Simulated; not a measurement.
# GdCu₂Si₂: geometry relaxation (part 1 of 2)

System: GdCu₂Si₂ (I4/mmm, 5 atoms in the cell).
Method: DFT PBE, spin-orbit coupling, plane waves, PAW.

The run did not end well. It belongs to a series of runs on one base structure; here: volume × 1.040.

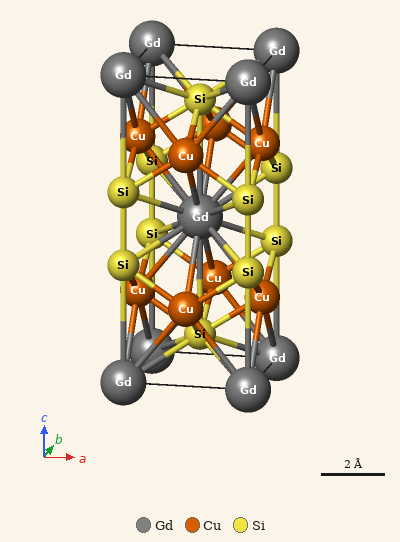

Fig. 1: The structure as given in the input (ball-and-stick view of the cell 2 times as large as that of the calculation, set on its symmetry axes, seen slightly off an axis).

Input file
```yaml
crystal:
  lattice:
    - [-2.0318996739, 2.0318996739, 5.0503966478]
    - [2.0318996739, -2.0318996739, 5.0503966478]
    - [2.0318996739, 2.0318996739, -5.0503966478]
  atoms:
    - { symbol: Gd, position: [0.0, 0.0, 0.0], spin: 7.26, spin_axis: [0.0, 0.0, 1.0] }
    - { symbol: Cu, position: [0.75, 0.25, 0.5] }
    - { symbol: Cu, position: [0.25, 0.75, 0.5] }
    - { symbol: Si, position: [0.3813326261, 0.3813326261, 0.0] }
    - { symbol: Si, position: [0.6186673739, 0.6186673739, 0.0] }
basis:
  ecutwfc: 420
  ecutrho_ratio: 4
kpoints:
  mp_grid: { grid: [10, 10, 10] }
hamiltonian:
  xc: pbe
scf:
  occupations: { method: gaussian, width: 0.05 }
output:
  forces: true
  stress: true
  eigenvalues: true
  populations: true
  write_density: true
  write_potential: true
  elf: true
  volumetric_format: npy
magnetization:
  noncollinear: true
  spin_orbit: true
relax:
  f_tol: 0.01
  max_steps: 40
  cell: { stress_tol: 0.1, fix: [volume] }
```

Run on 4 threads of Intel Xeon (Granite Rapids), 32 GiB of memory available, shared host.

Run as:
```bash
dft run input.yaml --threads 4 --pin off --max-ram 8192MiB --backend cpu --events-out ev --progress --plain --runs-dir out
```

Log
```
Gd: projections on atomic orbitals take those of the free atom [Kr 4d10] 4f7 5s2 5p6 5d1 6s2, of charge +0.00 (hamiltonian.pseudopotentials.projection_atoms); the dataset's partial waves leave at most 3.2e-4 of an orbital's norm unspanned inside its sphere
Engine: dft, x86_64-unknown-linux-gnu
Pseudopotentials: kind: paw_fr
Pseudopotential: Gd, paw_fr, valence charge 18, recommended cutoff 420 eV (normal), Gd.paw#standard-fr
Pseudopotential: Cu, paw_fr, valence charge 19, recommended cutoff 420 eV (normal), Cu.paw#standard-fr
Pseudopotential: Si, paw_fr, valence charge 4, recommended cutoff 420 eV (normal), Si.paw#standard-fr
Functional definition: PBE
  parameter kappa = 0.804
  parameter beta = 0.06672455060314922
  exchange = pbe_x(kappa = kappa, mu = beta*pi^2/3)
  correlation = pbe_c(beta = beta)
Crystal: 5 atoms, lattice volume = 83.405 Å³
Basis set: ecut = 420 eV, 1653 PW (Γ), exchange–correlation on 80×80×80 points (8 copies of the dense FFT grid, shifted against one another)
Bands: 78, of which v1, the nominal top of the filled ones, is band 64 counted from 1 (63 counted from 0)
Symmetry: 8 space group operations + 8 with time reversal
Magnetic group: BNS 139.537 (UNI 1197), of the structure as read, at distance tolerance 4.4e-5 Å
k-points: 102 of 1000 (time reversal used)
Projection manifold: j_resolved (fully-relativistic pseudo-atomic orbitals)
Non-local potential: Gd, projectors of the file, l = 0: 3, l = 1: 4, l = 2: 4, l = 3: 6
Non-local potential: Cu, projectors of the file, l = 0: 3, l = 1: 4, l = 2: 6, l = 3: 2
Non-local potential: Si, projectors of the file, l = 0: 2, l = 1: 4, l = 2: 4
PAW form: soft (Blöchl's): semilocal exchange-correlation on the pseudo side does not see the compensation charge
PAW one-centre angular grid: Gd, 590 points (default); XC on 64 Gauss nodes
PAW one-centre angular grid: Cu, 590 points (default); XC on 64 Gauss nodes
PAW one-centre angular grid: Si, 110 points (default); XC on 64 Gauss nodes
Initial density: superposition of atomic densities (chi_scale 0.1, normalization cell, long waves kept (reshape's long-wave potential 0.00 eV rms))
Starting moments: Σ|m| = 7.26 μB on 1 of 5 sites
Initial wavefunctions: pseudopotential atomic-orbital guess
Functional: x = pbe(κ = 0.804, μ = 0.2195149727645171), c = pbe(β = 0.06672455060314922)
```

Cost: the PBE fixed-volume relaxation with spin-orbit coupling behind this (5 atoms in its input) was stopped at its time limit after 5.1 min of wall time on 4 threads of Intel Xeon 6975P-C (Granite Rapids). The machine was shared, so the time is rough. The program was a development build.
